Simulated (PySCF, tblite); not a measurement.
# C₅H₁₁GeN: geometry, infrared bands and NMR shifts

Aim: predict the infrared bands and NMR shifts of C₅H₁₁GeN (`[H]/N=C1/CCC[C@@H]1[GeH3]`).

Programs: tblite 0.8.0 and PySCF 2.14.0, with density-fitted response routines of our own. Each step states its level of theory. These are calculated values for one molecule in the gas phase, unless marked as measured. Atoms count from 0, in the outputs and in this text.

**1. The starting structure**

18 atoms, charge 0, multiplicity 1; geometry from: force field or distance geometry start.

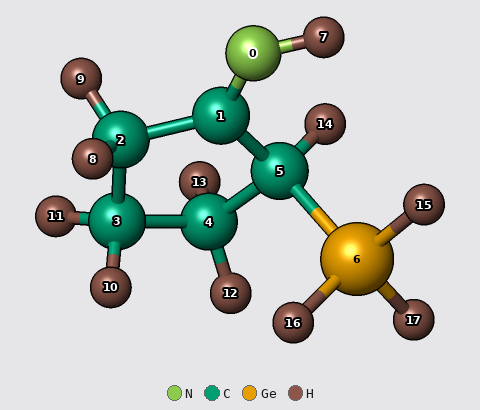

The starting geometry (nitrogen green, carbon teal, germanium amber, hydrogen brown), atoms numbered.

**2. Geometry optimisation with GFN2-xTB**

Job settings and geometry (Å):

```
{"job": {"kind": "relax", "xc": "GFN2-xTB", "basis": "xTB"}, "charge": 0, "multiplicity": 1}
N     -1.017100     1.737700     1.254400
C     -0.774300     0.744200     0.481700
C     -1.647700    -0.449100     0.406100
C     -0.908600    -1.388100    -0.535200
C      0.117600    -0.550800    -1.279100
C      0.403100     0.673100    -0.418000
Ge     2.044400     0.439500     0.626800
H     -0.396200     2.565400     1.291500
H     -1.802100    -0.907200     1.405000
H     -2.637900    -0.151900    -0.033300
H     -0.377400    -2.163800     0.076500
H     -1.607500    -1.910900    -1.224300
H      1.028000    -1.135100    -1.510100
H     -0.328000    -0.213200    -2.249000
H      0.480600     1.600500    -1.035200
H      2.249400     1.668100     1.561500
H      1.914800    -0.839600     1.499200
H      3.250100     0.287500    -0.330100
```

Launch:

```sh
OMP_NUM_THREADS=1 python probes_run.py task.json out
```

The driver reads the jobs from task.json and runs them one after another.

The log of the run:

```text
step      E/eV     max force
  0    -574.91893    3.119
  1    -575.06650    2.497
  2    -575.13209    0.777
  3    -575.16507    0.426
  4    -575.18745    0.306
  5    -575.19255    0.233
  6    -575.19822    0.153
  7    -575.20006    0.161
  8    -575.20275    0.125
  9    -575.20436    0.111
 10    -575.20590    0.099
 11    -575.20719    0.094
 12    -575.20871    0.115
 13    -575.21047    0.118
 14    -575.21257    0.112
 15    -575.21479    0.120
 16    -575.21703    0.125
 17    -575.21950    0.127
 18    -575.22276    0.160
 19    -575.22714    0.189
 20    -575.23148    0.198
 21    -575.23465    0.129
 22    -575.23710    0.118
 23    -575.23897    0.109
 24    -575.24100    0.166
 25    -575.24312    0.174
 26    -575.24479    0.113
 27    -575.24585    0.064
 28    -575.24655    0.052
 29    -575.24717    0.073
 30    -575.24778    0.075
 31    -575.24836    0.067
 32    -575.24893    0.058
 33    -575.24949    0.060
 34    -575.25006    0.070
 35    -575.25059    0.061
 36    -575.25113    0.059
 37    -575.25171    0.055
 38    -575.25229    0.057
 39    -575.25276    0.046
 40    -575.25311    0.036
 41    -575.25338    0.039
 42    -575.25364    0.049
 43    -575.25389    0.049
 44    -575.25412    0.035
 45    -575.25429    0.032
 46    -575.25440    0.024
 47    -575.25446    0.017
 48    -575.25449    0.016
 49    -575.25452    0.015
 50    -575.25455    0.013
 51    -575.25457    0.012
 52    -575.25458    0.008
```

Relaxation path: (not every step is listed)

```csv
step,energy from step 0 (eV),largest force (eV/Å)
0,0.0000,3.1186
1,-0.1476,2.4972
2,-0.2132,0.7771
3,-0.2461,0.4256
4,-0.2685,0.3057
5,-0.2736,0.2329
6,-0.2793,0.1527
7,-0.2811,0.1614
8,-0.2838,0.1252
11,-0.2883,0.0943
14,-0.2936,0.1118
17,-0.3006,0.1270
20,-0.3125,0.1981
23,-0.3200,0.1089
26,-0.3259,0.1135
29,-0.3282,0.0735
32,-0.3300,0.0578
35,-0.3317,0.0606
38,-0.3334,0.0568
41,-0.3344,0.0387
44,-0.3352,0.0347
47,-0.3355,0.0171
48,-0.3356,0.0161
49,-0.3356,0.0147
50,-0.3356,0.0133
51,-0.3356,0.0122
52,-0.3356,0.0077
```

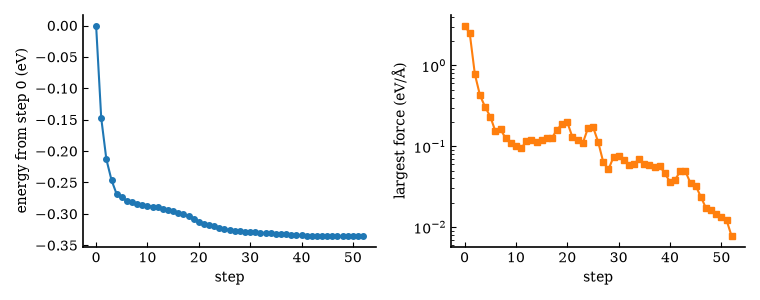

Energy and force, step by step.

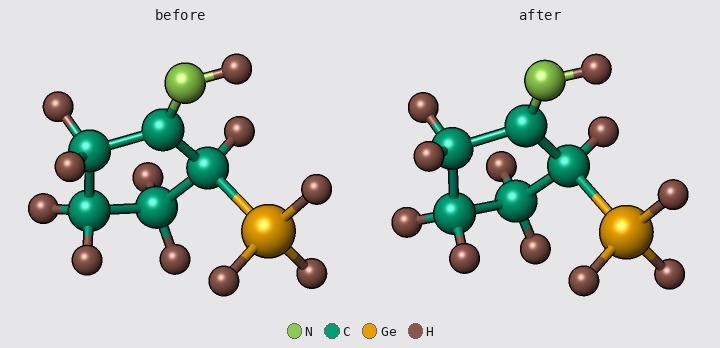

Before and after, at one scale.

Close pairs (by a distance rule), those that changed most:

```csv
bond,before (Å),after (Å),change (Å)
Ge6–H15,1.557,1.495,-0.062
Ge6–H16,1.554,1.494,-0.060
Ge6–H17,1.547,1.499,-0.048
C5–Ge6,1.960,1.992,+0.033
C2–H9,1.123,1.093,-0.031
C3–H10,1.122,1.093,-0.029
C4–H13,1.119,1.093,-0.026
N0–C1,1.282,1.257,-0.025
```

The next job starts from the end point, and lists it.

**3. Infrared spectrum with GFN2-xTB**

Job settings and geometry (Å):

```
{"job": {"kind": "ir", "xc": "GFN2-xTB", "basis": "xTB"}, "charge": 0, "multiplicity": 1}
N     -1.057786     1.735622     1.279972
C     -0.780853     0.801123     0.486207
C     -1.642232    -0.423161     0.359223
C     -0.799979    -1.405404    -0.451960
C      0.036288    -0.503100    -1.357031
C      0.387332     0.675445    -0.451291
Ge     2.017508     0.360422     0.649822
H     -0.403975     2.518146     1.262091
H     -1.943033    -0.800500     1.335185
H     -2.548355    -0.144791    -0.184301
H     -0.139921    -1.966140     0.214911
H     -1.404977    -2.116225    -1.013748
H      0.916401    -1.014478    -1.752823
H     -0.566210    -0.158994    -2.201844
H      0.541489     1.603874    -1.009224
H      2.253783     1.507364     1.579569
H      1.908706    -0.876265     1.480147
H      3.217055     0.213381    -0.236562
```

The log of the run:

```text
mode    cm-1     km/mol
  1      62.7      0.07
  2      86.9      0.79
  3     127.4      2.36
  4     167.7      1.31
  5     255.2      0.19
  6     399.8     17.95
  7     443.7      9.43
  8     465.3     28.82
  9     510.4     50.05
 10     567.7      6.66
 11     593.2      9.76
 12     642.0     26.29
 13     768.7    401.71
 14     828.1    144.95
 15     845.2     73.96
 16     849.9     69.17
 17     859.9     82.17
 18     878.1      2.32
 19     908.2      3.08
 20     971.8      1.29
 21    1005.6     31.86
 22    1039.3      5.01
 23    1070.6     20.00
 24    1090.8     14.76
 25    1094.9      5.48
 26    1148.3     27.77
 27    1158.7      4.87
 28    1206.6      0.21
 29    1230.9      3.23
 30    1271.3     66.95
 31    1286.3     41.59
 32    1314.7     21.88
 33    1316.2     28.88
 34    1451.2      8.13
 35    1484.6      2.38
 36    1495.4      1.58
 37    1739.3    202.08
 38    1975.0    141.12
 39    2064.9    460.20
 40    2082.4    430.76
 41    2917.0     36.19
 42    2948.9     10.02
 43    2959.8     18.97
 44    2968.6     40.47
 45    2970.7     89.29
 46    3005.3     50.65
 47    3014.4     21.05
 48    3300.0     30.47
```

The strongest bands and the atoms that carry them (share of the mass-weighted mode):

```csv
cm⁻¹,km/mol,atoms
769,401.7,"H15 33 %, H17 31 %, H16 30 %"
828,144.9,"H7 24 %, H17 13 %, H15 10 %"
860,82.2,"H16 36 %, H17 16 %, H15 16 %, H7 14 %"
1739,202.1,"C1 63 %, N0 35 %"
1975,141.1,"H17 51 %, H15 27 %, H16 21 %"
2065,460.2,"H17 47 %, H15 37 %, H16 14 %"
2082,430.8,"H16 63 %, H15 34 %"
2971,89.3,"H9 49 %, H10 35 %"
```

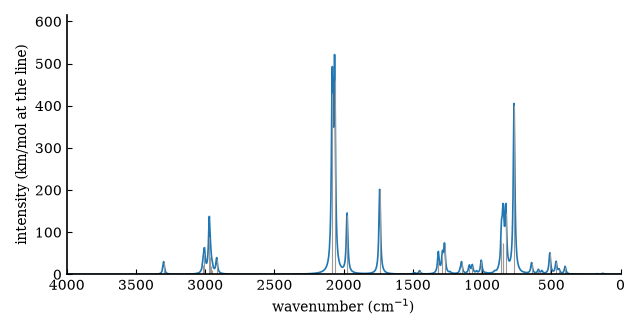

The infrared spectrum from these modes, unscaled. Lines are broadened to a width of 14 cm⁻¹ (Lorentzian).

**4. Nuclear shieldings: PBE0/pcSseg-1**

The job, as its differences from that of step 3:

```diff
@@ -1,2 +1,2 @@
-{"job": {"kind": "ir", "xc": "GFN2-xTB", "basis": "xTB"}, "charge": 0, "multiplicity": 1}
+{"job": {"kind": "nmr", "xc": "PBE0", "basis": "pcSseg-1"}, "charge": 0, "multiplicity": 1}
 N     -1.057786     1.735622     1.279972
```

Level: GIAO PBE0/pcSseg-1 NMR shielding, non-relativistic, gas phase.

The log of the run:

```text
coarse grid: 65632 points
cycle   1  E = -2327.9794074142  dE =  2.046e-01  |g| = 9.476e-01  |ddm| = 3.910e+00
cycle   2  E = -2327.9175750479  dE =  6.183e-02  |g| = 1.054e+00  |ddm| = 1.512e+00
cycle   3  E = -2328.0626421219  dE = -1.451e-01  |g| = 1.936e-01  |ddm| = 1.030e+00
cycle   4  E = -2328.0691798988  dE = -6.538e-03  |g| = 8.936e-02  |ddm| = 2.242e-01
cycle   5  E = -2328.0707518403  dE = -1.572e-03  |g| = 9.984e-03  |ddm| = 8.755e-02
cycle   6  E = -2328.0707747899  dE = -2.295e-05  |g| = 3.450e-03  |ddm| = 1.379e-02
cycle   7  E = -2328.0707773735  dE = -2.584e-06  |g| = 7.417e-04  |ddm| = 4.045e-03
final grid: 139168 points
cycle   8  E = -2328.0707636191  dE = -1.350e-07  |g| = 8.697e-04  |ddm| = 3.578e-03
cycle   9  E = -2328.0707634844  dE =  1.347e-07  |g| = 1.178e-03  |ddm| = 1.925e-03
cycle  10  E = -2328.0707637919  dE = -3.075e-07  |g| = 1.371e-04  |ddm| = 1.094e-03
cycle  11  E = -2328.0707637961  dE = -4.112e-09  |g| = 3.574e-05  |ddm| = 1.563e-04
cycle  12  E = -2328.0707637963  dE = -2.656e-10  |g| = 6.282e-06  |ddm| = 3.982e-05
converged SCF energy = -2328.0707637963

GIAO shielding tensors (ppm)
atom      isotropic    diamagn.    paramagn.     s11        s22        s33       span
  0 N      -64.097     320.601    -384.698   -360.547    -62.561    230.818    591.364
  1 C       -5.623     252.553    -258.176   -107.419     -4.920     95.470    202.889
  2 C      148.349     247.980     -99.630    128.558    149.411    167.079     38.521
  3 C      159.116     248.563     -89.447    138.466    166.970    171.911     33.444
  4 C      154.821     246.983     -92.161    133.604    163.864    166.995     33.391
  5 C      148.983     252.950    -103.967    129.219    147.415    170.316     41.097
  6 Ge    1548.927    2755.855   -1206.928   1430.703   1535.972   1680.105    249.403
  7 H       21.610      34.097     -12.487     12.366     24.068     28.395     16.029
  8 H       29.151      29.508      -0.357     25.732     26.899     34.821      9.089
  9 H       29.249      29.225       0.024     24.967     27.291     35.490     10.522
 10 H       29.758      30.958      -1.199     25.653     28.778     34.843      9.190
 11 H       29.774      29.484       0.289     25.222     26.960     37.138     11.916
 12 H       29.820      30.965      -1.145     24.887     28.921     35.650     10.763
 13 H       29.553      30.660      -1.107     24.523     27.470     36.666     12.142
 14 H       29.373      32.888      -3.515     25.205     28.033     34.882      9.677
 15 H       28.277      29.989      -1.712     21.339     23.436     40.054     18.715
 16 H       28.168      29.411      -1.242     20.909     24.949     38.648     17.739
 17 H       28.143      29.464      -1.321     21.370     22.847     40.213     18.843
```

Run time: 83 s. Hardware: 1 thread of Arm Neoverse N1, shared host; peak memory 0.86 GiB.

The references, computed at this level on geometries of the same kind, shield at (ppm): 1H TMS 31.72, 13C TMS 186.9, 15N NH3 267.7, 73Ge GeMe4 1331. Their shielding less the atom's gives the shift. The references are single molecules in the gas phase, so shifts against H2O, NH3, PH3, H3PO4 or CFCl3 are not on the usual liquid scales and can be off by tens of ppm. Atoms listed in one row are averaged.

```csv
atoms,environment,σ (ppm),δ (ppm)
C1,C=N carbon,-5.6,192.5
C2,sp3 CH2 in a ring,148.3,38.6
C5,sp3 CH bonded to Ge,149.0,37.9
C4,sp3 CH2 in a ring,154.8,32.1
C3,sp3 CH2 in a ring,159.1,27.8
H7,hydrogen on an imine nitrogen,21.61,10.11
"H15, H16, H17",hydrogen on a germanium bonded to C,28.20,3.52
H8,hydrogen on an sp3 CH2 in a ring,29.15,2.57
H9,hydrogen on an sp3 CH2 in a ring,29.25,2.47
H14,hydrogen on an sp3 CH bonded to Ge,29.37,2.34
H13,hydrogen on an sp3 CH2 in a ring,29.55,2.16
H10,hydrogen on an sp3 CH2 in a ring,29.76,1.96
H11,hydrogen on an sp3 CH2 in a ring,29.77,1.94
H12,hydrogen on an sp3 CH2 in a ring,29.82,1.90
N0,imine nitrogen,-64.1,331.8
Ge6,"germanium bonded to C, 3 H",1549,-218
```

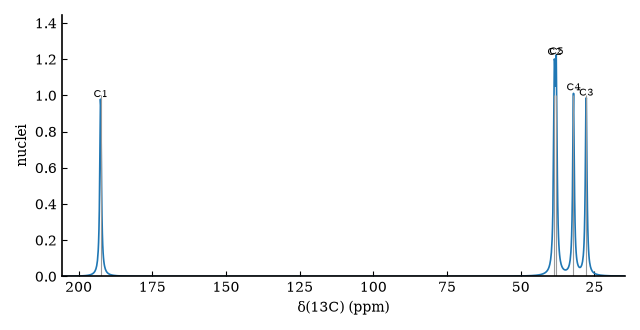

13C lines at the computed shifts, without couplings. Lines are broadened to a width of 0.66 ppm (Lorentzian).

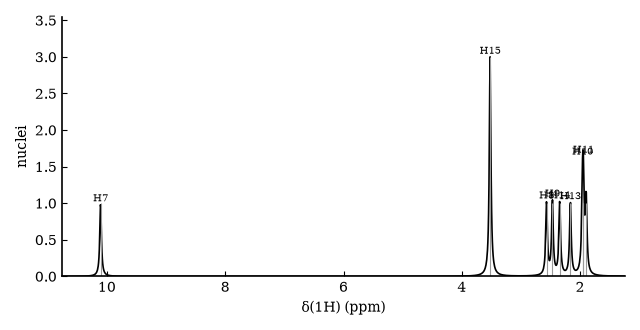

1H lines at the computed shifts, without couplings. Lines are broadened to a width of 0.03 ppm (Lorentzian).

Charges from the same density, by scheme (e):

```csv
atoms,Mulliken,IAO,Hirshfeld,ESP fit
N0,-0.34,-0.47,-0.26,-0.81
C1,0.00,0.19,0.09,0.55
C2,-0.13,-0.29,-0.07,-0.35
C3,-0.23,-0.26,-0.07,0.02
C4,-0.14,-0.26,-0.07,-0.22
C5,-0.52,-0.38,-0.10,-0.11
Ge6,0.29,0.48,0.31,0.23
```

IAO charges:

N0 -0.47; C1 0.19; C2 -0.29; C3 -0.26; C4 -0.26; C5 -0.38; Ge6 0.48; H7 0.24; H8 0.16; H9 0.16; H10 0.13; H11 0.14; H12 0.13; H13 0.14; H14 0.16; H15 -0.08; H16 -0.09; H17 -0.09

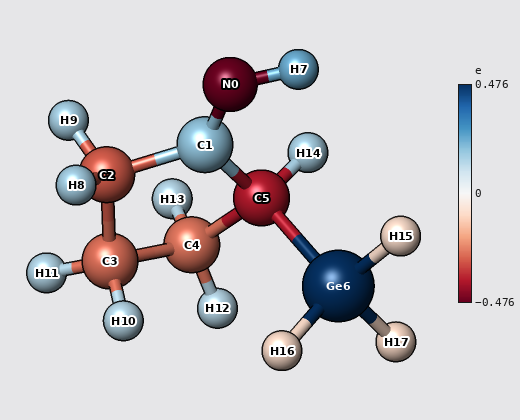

IAO charges, as colours on the atoms.

Mayer bond orders: N0–C1 2.09, C1–C2 0.99, C2–C3 1.03, C3–C4 1.02, C4–C5 0.99, C5–Ge6 0.85, C5–C1 0.93.

Ring of atoms C1, C2, C3, C4, C5: NICS(0) -1.6, NICS(1) -3.0, NICS(1)zz -3.5 ppm (means of both faces).

Orbitals, density, ELF and potential are computed afterwards from the orbital file.

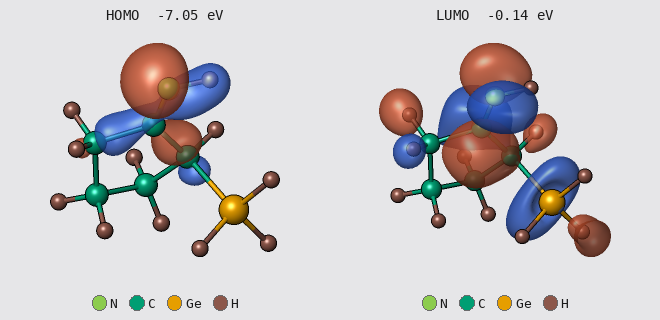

PBE0/pcSseg-1 orbitals near the gap, drawn at the value that encloses 70 % of each; the two colours are the two signs.

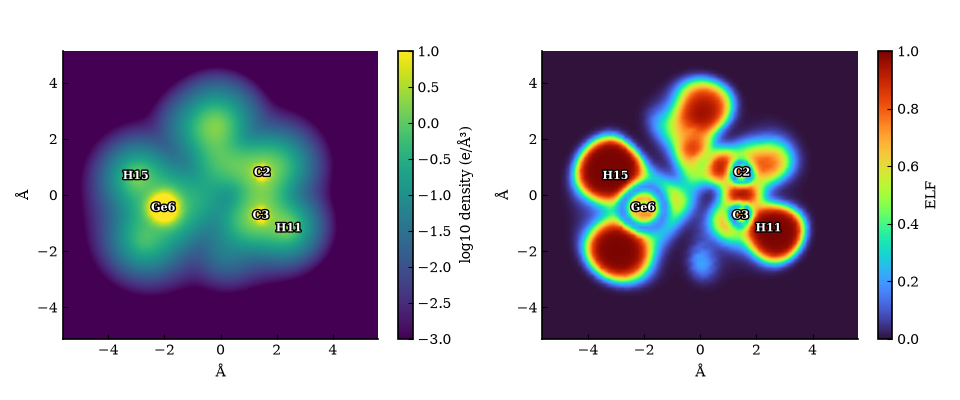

Density (left) and ELF (right) in a plane through or near 5 of the atoms.

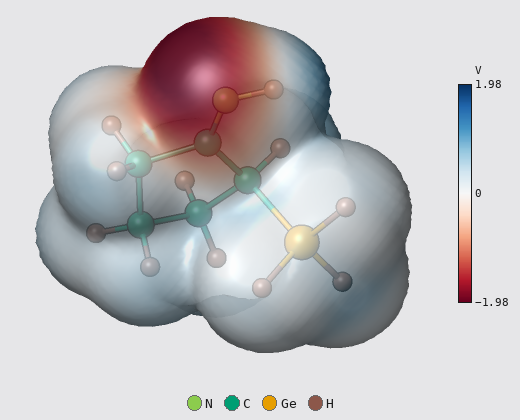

Electrostatic potential on the surface of density 0.002 e/bohr³; red is low, blue high. It runs from -1.98 V near N0 to 1.09 V near H7.

**5. What came out**

```
                                                              quantity                                                      value
                             strongest single infrared mode (GFN2-xTB)                                      2065 cm⁻¹, 460 km/mol
                                          zero-point energy (GFN2-xTB)                                              89.8 kcal/mol
                                13C shifts against TMS (PBE0/pcSseg-1)                          192.5, 38.6, 37.9, 32.1, 27.8 ppm
1H shifts against TMS (PBE0/pcSseg-1, means over atoms taken as alike)  10.11, 3.52, 2.57, 2.47, 2.34, 2.16, 1.96, 1.94, 1.90 ppm
                                15N shifts against NH3 (PBE0/pcSseg-1)                                                  331.8 ppm
                             73Ge shifts against GeMe4 (PBE0/pcSseg-1)                                                   -218 ppm
                                 surface potential, least and greatest                                         -1.98 V and 1.09 V
```

**Reading.** Over 52 steps the energy fell by 0.336 eV; of the close pairs, Ge6–H15 changed most, 1.557 to 1.495 Å. No mode is imaginary among the 48: a minimum at this level. The strongest single mode, at 2065 cm⁻¹, moves mainly H17 and H15. GFN2-xTB is a fitted tight-binding method: band positions and strengths are rough. Its intensities can rank the bands wrongly. At PBE0/pcSseg-1: Shielding is most anisotropic at N0 (span 591 ppm, paramagnetic term -385 ppm). Spin-orbit coupling is left out, which matters for shieldings and couplings at and beside the heavy atoms.
